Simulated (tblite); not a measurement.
C4H11O3Si: frequency calculation

C4H11O3Si, multiplicity 2, computed with GFN2-xTB harmonic vibrations, gas phase (tblite 0.8.0).

It belongs to a series of runs on one base structure; here: H added to acyl C.

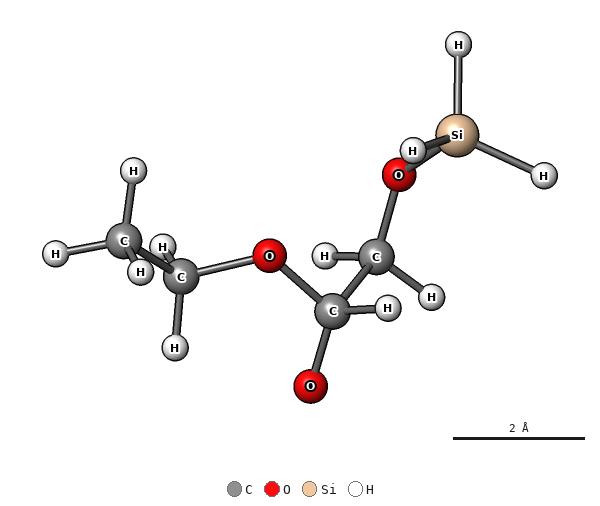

Figure 1. The structure as given in the input (ball-and-stick view, seen at a tilt). Bond lengths as drawn: C–C 1.52 to 1.65 Å, C–H 1.09 to 1.12 Å, C–O 1.26 to 1.42 Å, H–Si 1.45 to 1.47 Å and O–Si 1.63 Å.

### Results in brief

- outcome: converged
- total energy: −764.1516 eV
- zero-point energy: 89.4210 kcal/mol
- hardware: 1 CPU thread, shared host
- wall time: 0.63 s
- peak memory: 0.18 GiB

### The input
```
{"job": {"kind": "ir", "xc": "GFN2-xTB", "basis": "xTB"}, "charge": 0, "multiplicity": 2}
C      2.793033     0.620573     0.777810
C      1.744347    -0.471062     0.647399
O      0.613906     0.049439    -0.027681
C     -0.171309    -0.873744    -0.725895
O      0.296609    -2.013955    -1.008126
C     -1.536843    -1.077269     0.180091
O     -2.082589     0.091470     0.567717
Si    -2.501748     1.434990    -0.258749
H      3.643908     0.243020     1.337689
H      2.376298     1.480425     1.295728
H      3.126365     0.936841    -0.206810
H      2.125969    -1.330643     0.082478
H      1.432348    -0.822430     1.641963
H     -0.596988    -0.277291    -1.571591
H     -1.201843    -1.646306     1.050755
H     -2.195412    -1.678806    -0.452230
H     -1.314837     2.087203    -0.805937
H     -3.135092     2.149961     0.836722
H     -3.425926     1.106835    -1.349136
```

The first line tells a small driver script what to run in tblite; the rest is the geometry in Å.

Run as:
```bash
OMP_NUM_THREADS=1 python <driver script> task.json out
```

### Output
```
mode    cm-1     km/mol
  1     -16.2      0.73
  2      37.9      0.24
  3      62.1      5.55
  4      97.0      4.26
  5     134.2      1.86
  6     180.6      1.72
  7     192.6      2.10
  8     227.9      9.97
  9     274.7      3.64
 10     363.7      2.66
 11     382.8     14.52
 12     479.0     31.71
 13     585.2     83.72
 14     633.1     28.43
 15     643.9     85.12
 16     689.4      6.18
 17     741.1    177.16
 18     745.9     58.25
 19     794.4    227.12
 20     811.8    304.45
 21     821.7     17.84
 22     856.1     36.61
 23     929.9      5.11
 24     986.7     47.88
 25    1076.3     14.34
 26    1106.9     10.47
 27    1131.2     72.83
 28    1140.1     18.15
 29    1185.6     10.83
 30    1201.6    159.93
 31    1236.6      3.15
 32    1253.9     41.17
 33    1266.0      2.23
 34    1324.6      6.55
 35    1381.2    181.43
 36    1397.0      6.58
 37    1448.7      1.63
 38    1462.1      2.14
 39    1474.7      4.28
 40    1491.7      3.42
 41    2228.3    313.02
 42    2279.8    152.57
 43    2351.9    194.20
 44    2612.6     46.10
 45    2865.4     36.55
 46    2919.3     10.32
 47    2936.0     23.22
 48    2957.8     13.88
 49    3047.4     19.04
 50    3049.6     18.31
 51    3052.4     24.25
```

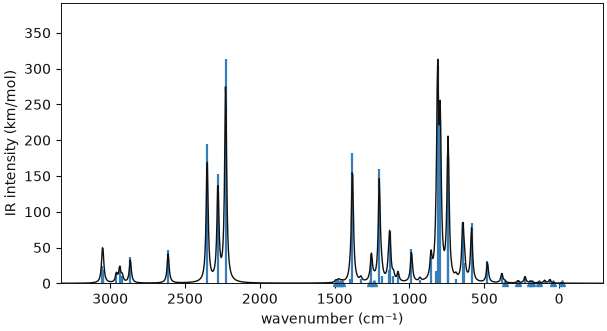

Figure 2. Harmonic infrared spectrum, unscaled: sticks (degenerate modes added up, dark ones marked on the axis) with a Lorentzian envelope of 16 cm⁻¹ full width, scaled to the tallest stick; imaginary modes are drawn at negative wavenumbers. 51 modes from 16i to 3052 cm⁻¹, 1 imaginary beyond 8i (16i cm⁻¹): not a clean minimum; so soft a mode can be a shallow saddle, an incomplete relaxation or noise of the force constants. The strongest line is at 2228 cm⁻¹ (313 km/mol).

Hardware used: one thread of Arm Neoverse V2. The machine was shared with other jobs.
